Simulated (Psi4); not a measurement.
# PH2 (SMILES [PH2]) at UMP2/cc-pVTZ

Aim: the vertical doublet–quartet gap of PH2 at UMP2/cc-pVTZ, from 2 runs. 

The results are computed with Psi4 1.11.

1 further run of the same task is left out (set aside as unsound or not needed).

### 1 Starting point

PH2: 3 atoms, total charge 0, spin state doublet. SMILES: `[PH2]`. The coordinates come from a PBE0-D4/def2-TZVP relaxation.

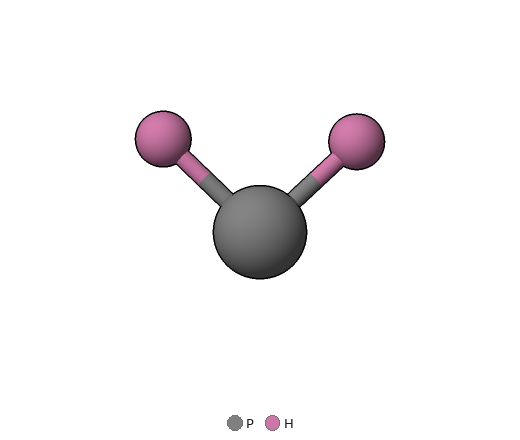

The structure, seen from a chosen angle (phosphorus grey, hydrogen pink).

### 2 The energy at UMP2/cc-pVTZ

job.py reads:

```python
import psi4

psi4.set_memory('2200 MB')
psi4.set_num_threads(1)
psi4.core.set_output_file('output.dat', False)

m = psi4.geometry("""
0 2
P
H 1 1.423928
H 1 1.423924 2 91.49995
symmetry c1
""")

psi4.set_options({
    'basis': 'cc-pVTZ',
    'reference': 'uhf',
    'puream': True,
    'e_convergence': 1e-09,
    'd_convergence': 1e-08,
    'scf_type': 'pk',
    'num_frozen_docc': 5,
    'mp2_type': 'conv',
    'maxiter': 100,
})

e = psi4.energy("mp2")
print(f'mp2 energy: {e:.10f} Eh')
```

Command:

```sh
$ python job.py
```

output.dat:

```text
=> Loading Basis Set <=

    Name: CC-PVTZ
    Role: ORBITAL
    Keyword: BASIS

         ---------------------------------------------------------
                                   SCF
                              UHF Reference
                        1 Threads,   2098 MiB Core
         ---------------------------------------------------------

  ==> Geometry <==

    Molecular point group: c1
    Full point group: Cs

    Geometry (in Angstrom), charge = 0, multiplicity = 2:

       Center              X                  Y                   Z               Mass
    ------------   -----------------  -----------------  -----------------  -----------------
         P            0.043485907535     0.042362254794     0.000000000000    30.973761998420
         H            0.043485907535    -1.381565745206     0.000000000000     1.007825032230
         H           -1.379950181800     0.079634997554     0.000000000000     1.007825032230

  Running in c1 symmetry.

  Rotational constants: A =      9.02270  B =      8.03923  C =      4.25131 [cm^-1]
  Rotational constants: A = 270493.85113  B = 241010.14984  C = 127451.13131 [MHz]
  Nuclear repulsion =   11.408386295415532

  Charge       = 0
  Multiplicity = 2
  Electrons    = 17
  Nalpha       = 9
  Nbeta        = 8

  ==> Algorithm <==

  SCF Algorithm Type is PK.
  DIIS enabled.
  MOM disabled.
  Fractional occupation disabled.
  Guess Type is SAD.
  Energy threshold   = 1.00e-09
  Density threshold  = 1.00e-08
  Integral threshold = 1.00e-12

  ==> Primary Basis <==

  Basis Set: CC-PVTZ
    Blend: CC-PVTZ
    Number of shells: 24
    Number of basis functions: 62
    Number of Cartesian functions: 69
    Spherical Harmonics?: true
    Max angular momentum: 3

  ==> Integral Setup <==

  Using in-core PK algorithm.
   Calculation information:
      Number of atoms:                   3
      Number of AO shells:              24
      Number of primitives:             76
      Number of atomic orbitals:        69
      Number of basis functions:        62

      Integral cutoff                 1.00e-12
      Number of threads:                 1

  Performing in-core PK
  Using 3816162 doubles for integral storage.
  We computed 45150 shell quartets total.
  Whereas there are 45150 unique shell quartets.

  ==> DiskJK: Disk-Based J/K Matrices <==

    J tasked:                  Yes
    K tasked:                  Yes
    wK tasked:                  No
    Memory [MiB]:             1573
    Schwarz Cutoff:          1E-12

  Minimum eigenvalue in the overlap matrix is 3.5382699559E-03.
  Reciprocal condition number of the overlap matrix is 7.7098245430E-04.
    Using symmetric orthogonalization.

  ==> Pre-Iterations <==

  SCF Guess: Superposition of Atomic Densities via on-the-fly atomic UHF (no occupation information).

   -------------------------
    Irrep   Nso     Nmo
   -------------------------
     A         62      62
   -------------------------
    Total      62      62
   -------------------------

  ==> Iterations <==

                        Total Energy        Delta E     RMS |[F,P]|

   @UHF iter SAD:  -341.38561597549295   -3.41386e+02   0.00000e+00
   @UHF iter   1:  -341.86361274310349   -4.77997e-01   2.55411e-03 DIIS/ADIIS
   @UHF iter   2:  -341.88347302396528   -1.98603e-02   8.19648e-04 DIIS/ADIIS
   @UHF iter   3:  -341.88604010478821   -2.56708e-03   3.27684e-04 DIIS/ADIIS
   @UHF iter   4:  -341.88678756607129   -7.47461e-04   8.34314e-05 DIIS
   @UHF iter   5:  -341.88684165262856   -5.40866e-05   2.39622e-05 DIIS
   @UHF iter   6:  -341.88684622632832   -4.57370e-06   8.07634e-06 DIIS
   @UHF iter   7:  -341.88684678861199   -5.62284e-07   2.04971e-06 DIIS
   @UHF iter   8:  -341.88684682165575   -3.30438e-08   4.43853e-07 DIIS
   @UHF iter   9:  -341.88684682321860   -1.56285e-09   1.01882e-07 DIIS
   @UHF iter  10:  -341.88684682330268   -8.40714e-11   1.84056e-08 DIIS
   @UHF iter  11:  -341.88684682330461   -1.93268e-12   4.51420e-09 DIIS
  Energy and wave function converged.

  ==> Post-Iterations <==

   @Spin Contamination Metric:   1.873852765E-02
   @S^2 Expected:                7.500000000E-01
   @S^2 Observed:                7.687385276E-01
   @S   Expected:                5.000000000E-01
   @S   Observed:                5.000000000E-01

    Orbital Energies [Eh]
    ---------------------

    Alpha Occupied:

       1A    -79.957863     2A     -7.500957     3A     -5.405450
       4A     -5.391335     5A     -5.389826     6A     -0.854739
       7A     -0.521326     8A     -0.429746     9A     -0.376444

    Alpha Virtual:

      10A      0.143024    11A      0.149330    12A      0.299240
      13A      0.310016    14A      0.391108    15A      0.405373
      16A      0.411565    17A      0.413101    18A      0.420321
      19A      0.497378    20A      0.562866    21A      0.689380
      22A      0.776984    23A      0.968744    24A      1.014200
      25A      1.039075    26A      1.088873    27A      1.251294
      28A      1.334505    29A      1.492389    30A      1.500956
      31A      1.502942    32A      1.562238    33A      1.647655
      34A      1.693753    35A      1.770434    36A      1.775887
      37A      1.784840    38A      1.860245    39A      1.949080
      40A      1.964648    41A      2.228739    42A      2.379370
      43A      2.683156    44A      2.804268    45A      2.947501
      46A      3.472199    47A      3.532008    48A      3.535214
      49A      3.657494    50A      3.851920    51A      3.858792
      52A      3.897125    53A      3.919157    54A      4.023841
      55A      4.223588    56A      4.252405    57A      4.265028
      58A      4.430361    59A      4.476632    60A      4.479115
      61A      5.024808    62A      5.603770

    Beta Occupied:

       1A    -79.950721     2A     -7.492477     3A     -5.386550
       4A     -5.386540     5A     -5.372277     6A     -0.785845
       7A     -0.515761     8A     -0.407617

    Beta Virtual:

       9A      0.040730    10A      0.154658    11A      0.155390
      12A      0.301187    13A      0.356266    14A      0.419615
      15A      0.443318    16A      0.466039    17A      0.470876
      18A      0.475842    19A      0.502867    20A      0.580063
      21A      0.714428    22A      0.782716    23A      0.982137
      24A      1.017804    25A      1.059454    26A      1.095696
      27A      1.258421    28A      1.362380    29A      1.509633
      30A      1.528498    31A      1.536451    32A      1.590350
      33A      1.672560    34A      1.723448    35A      1.785887
      36A      1.795896    37A      1.815838    38A      1.883311
      39A      1.955741    40A      1.967694    41A      2.283003
      42A      2.383875    43A      2.688437    44A      2.803903
      45A      2.947208    46A      3.473235    47A      3.533883
      48A      3.535714    49A      3.659221    50A      3.857133
      51A      3.858633    52A      3.899745    53A      3.921849
      54A      4.021348    55A      4.225342    56A      4.250380
      57A      4.266480    58A      4.432172    59A      4.477273
      60A      4.478494    61A      5.025048    62A      5.609670

    Final Occupation by Irrep:
              A
    DOCC [     8 ]
    SOCC [     1 ]
    NA   [     9 ]
    NB   [     8 ]

  @UHF Final Energy:  -341.88684682330461

   => Energetics <=

    Nuclear Repulsion Energy =             11.4083862954155322
    One-Electron Energy =                -495.4649926736018983
    Two-Electron Energy =                 142.1697595548817503
    Total Energy =                       -341.8868468233046087

  UHF NO Occupations:
  HONO-2 :    7  A 1.9993519
  HONO-1 :    8  A 1.9915825
  HONO-0 :    9  A 1.0000000
  LUNO+0 :   10  A 0.0084175
  LUNO+1 :   11  A 0.0006481
  LUNO+2 :   12  A 0.0003357
  LUNO+3 :   13  A 0.0000033

Computation Completed

Properties will be evaluated at   0.000000,   0.000000,   0.000000 [a0]

Properties computed using the SCF density matrix

 Multipole Moments:

 ------------------------------------------------------------------------------------
     Multipole            Electronic (a.u.)      Nuclear  (a.u.)        Total (a.u.)
 ------------------------------------------------------------------------------------

 L = 1.  Multiply by 2.5417464519 to convert [e a0] to [Debye]
 Dipole X            :          1.1121799           -1.2929046           -0.1807247
 Dipole Y            :          1.0834448           -1.2594967           -0.1760519
 Dipole Z            :         -0.0000000            0.0000000           -0.0000000
 Magnitude           :                                                    0.2523008

 ------------------------------------------------------------------------------------

	total time  =          1 seconds =       0.02 minutes
 MINTS: Wrapper to libmints.

   Calculation information:
      Number of threads:                 1
      Number of atoms:                   3
      Number of AO shells:              24
      Number of SO shells:              24
      Number of primitives:             76
      Number of atomic orbitals:        69
      Number of basis functions:        62

      Number of irreps:                  1
      Integral cutoff                 1.00e-12
      Number of functions per irrep: [  62 ]

 OEINTS: Overlap, kinetic, potential, dipole, and quadrupole integrals
         stored in file 35.

      Computing two-electron integrals...done
      Computed 777082 non-zero two-electron integrals.
        Stored in file 33.

  Module OCC Options:
  ----------------------------------------------------------------------------
  ACTIVE                        => (empty)
  BASIS_RELATIVISTIC            => (empty)
  BENCH                         => (empty)
  CACHELEVEL                    => (empty)
  CCL_ENERGY                    => (empty)
  CC_MAXITER                    => (empty)
  CC_TYPE                       => (empty)
  CEPA_OS_SCALE                 => (empty)
  CEPA_SOS_SCALE                => (empty)
  CEPA_SS_SCALE                 => (empty)
  CEPA_TYPE                     => (empty)
  CI_TYPE                       => (empty)
  CUBEPROP_BASIS_FUNCTIONS      => (empty)
  CUBEPROP_FILEPATH             => (empty)
  CUBEPROP_ISOCONTOUR_THRESHOLD => (empty)
  CUBEPROP_ORBITALS             => (empty)
  CUBEPROP_TASKS                => (empty)
  CUBIC_BASIS_TOLERANCE         => (empty)
  CUBIC_BLOCK_MAX_POINTS        => (empty)
  CUBIC_GRID_OVERAGE            => (empty)
  CUBIC_GRID_SPACING            => (empty)
  CUTOFF                        => (empty)
  DDX                           => (empty)
  DEBUG                         => (empty)
  DERTYPE                       => (empty)
  DF_BASIS_CC                   => (empty)
  DIE_IF_NOT_CONVERGED          => (empty)
  DIIS_MAX_VECS                 => (empty)
  DIIS_MIN_VECS                 => (empty)
  DKH_ORDER                     => (empty)
  DOCC                          => (empty)
  DO_DIIS                       => (empty)
  DO_LEVEL_SHIFT                => (empty)
  DO_SCS                        => (empty)
  DO_SOS                        => (empty)
  E3_SCALE                      => (empty)
  EA_POLES                      => (empty)
  EKT_EA                        => (empty)
  EKT_IP                        => (empty)
  EP_EA_POLES                   => (empty)
  EP_IP_POLES                   => (empty)
  EP_MAXITER                    => (empty)
  EXTERNAL_POTENTIAL_SYMMETRY   => (empty)
  E_CONVERGENCE                 => 1e-09           !
  FREEZE_CORE                   => (empty)
  FREEZE_CORE_POLICY            => (empty)
  FROZEN_DOCC                   => (empty)
  FROZEN_UOCC                   => (empty)
  INTEGRAL_PACKAGE              => (empty)
  IP_POLES                      => (empty)
  LEVEL_SHIFT                   => (empty)
  LITERAL_CFOUR                 => (empty)
  LS_THC_BASIS_TOLERANCE        => (empty)
  LS_THC_DF                     => (empty)
  LS_THC_PRUNING_SCHEME         => (empty)
  LS_THC_RADIAL_POINTS          => (empty)
  LS_THC_SPHERICAL_POINTS       => (empty)
  LS_THC_S_EPSILON              => (empty)
  LS_THC_WEIGHTS_TOLERANCE      => (empty)
  MAT_NUM_COLUMN_PRINT          => (empty)
  MAX_MOGRAD_CONVERGENCE        => (empty)
  MAX_RADIAL_MOMENT             => (empty)
  MBIS_D_CONVERGENCE            => (empty)
  MBIS_MAXITER                  => (empty)
  MBIS_PRUNING_SCHEME           => (empty)
  MBIS_RADIAL_POINTS            => (empty)
  MBIS_SPHERICAL_POINTS         => (empty)
  MOGRAD_DAMPING                => (empty)
  MOLDEN_WITH_VIRTUAL           => (empty)
  MO_MAXITER                    => (empty)
  MO_READ                       => (empty)
  MO_STEP_MAX                   => (empty)
  MO_WRITE                      => (empty)
  MP2_OS_SCALE                  => (empty)
  MP2_SOS_SCALE                 => (empty)
  MP2_SOS_SCALE2                => (empty)
  MP2_SS_SCALE                  => (empty)
  MP2_TYPE                      => CONV            !
  MP_TYPE                       => (empty)
  NAT_ORBS                      => (empty)
  NUM_FROZEN_DOCC               => 5               !
  NUM_FROZEN_UOCC               => (empty)
  NUM_GPUS                      => (empty)
  OCC_ORBS_PRINT                => (empty)
  OEPROP                        => (empty)
  OPT_METHOD                    => (empty)
  ORBITAL_OPTIMIZER_PACKAGE     => (empty)
  ORB_OPT                       => FALSE           !
  ORB_RESP_SOLVER               => (empty)
  ORTH_TYPE                     => (empty)
  OS_SCALE                      => (empty)
  PARENT_SYMMETRY               => (empty)
  PCG_BETA_TYPE                 => (empty)
  PCG_CONVERGENCE               => (empty)
  PCG_MAXITER                   => (empty)
  PCM                           => (empty)
  PE                            => (empty)
  PRINT                         => (empty)
  PRINT_NOONS                   => (empty)
  PROPERTIES                    => (empty)
  PROPERTIES_ORIGIN             => (empty)
  PUREAM                        => TRUE            !
  QC_MODULE                     => (empty)
  RAS1                          => (empty)
  RAS2                          => (empty)
  RAS3                          => (empty)
  RAS4                          => (empty)
  RELATIVISTIC                  => (empty)
  RELAXED                       => (empty)
  REMP_A                        => (empty)
  RESTRICTED_DOCC               => (empty)
  RESTRICTED_UOCC               => (empty)
  RMS_MOGRAD_CONVERGENCE        => (empty)
  R_CONVERGENCE                 => (empty)
  SCF_TYPE                      => PK              !
  SCREENING                     => (empty)
  SCS_TYPE                      => (empty)
  SOCC                          => (empty)
  SOS_TYPE                      => (empty)
  SPIN_SCALE_TYPE               => NONE            !
  SS_SCALE                      => (empty)
  SYMMETRIZE                    => (empty)
  TPDM_ABCD_TYPE                => (empty)
  WFN                           => (empty)
  WFN_TYPE                      => OMP2            !
  WRITER_FILE_LABEL             => (empty)
  ZORA_BASIS_TOLERANCE          => (empty)
  ZORA_NR_DEBUG                 => (empty)
  ZORA_PRUNING_SCHEME           => (empty)
  ZORA_RADIAL_POINTS            => (empty)
  ZORA_SPHERICAL_POINTS         => (empty)

 ==============================================================================
 ==============================================================================
 ==============================================================================

                             MP2

 ==============================================================================
 ==============================================================================
 ==============================================================================

	MO spaces per irreps...

	IRREP   FC   AOCC  BOCC  AVIR    BVIR  FV
	==========================================
	   A     5     4     3    53     54     0
	==========================================

	Computing MP2 energy using SCF MOs (Canonical MP2)...
	==============================================================================
	Nuclear Repulsion Energy (a.u.)    :    11.40838629541553
	SCF Energy (a.u.)                  :  -341.88684682330461
	REF Energy (a.u.)                  :  -341.88684682330461
	Alpha-Alpha Contribution (a.u.)    :    -0.01739902518347
	Alpha-Beta Contribution (a.u.)     :    -0.11346252289667
	Beta-Beta Contribution (a.u.)      :    -0.00649295796574
	Scaled_SS Correlation Energy (a.u.):    -0.00796399438307
	Scaled_OS Correlation Energy (a.u.):    -0.13615502747600
	SCS-MP2 Total Energy (a.u.)        :  -342.03096584516368
	SOS-MP2 Total Energy (a.u.)        :  -342.02300185078059
	SCSN-MP2 Total Energy (a.u.)       :  -341.92889671364725
	SCS-MP2-VDW Total Energy (a.u.)    :  -342.04402484418699
	SOS-PI-MP2 Total Energy (a.u.)     :  -342.04569435535996
	MP2 Correlation Energy (a.u.)      :    -0.13735450604587
	MP2 Total Energy (a.u.)            :  -342.02420132935049
	==============================================================================

	total time  =          0 seconds =       0.00 minutes
```

The script printed:

```text
mp2 energy: -342.0242013294 Eh
```

It took 2.1 s on 1 thread of AMD EPYC 9R45 (Zen 5), shared host; peak memory 0.41 GiB.

(Continued in part 2 of 2.)
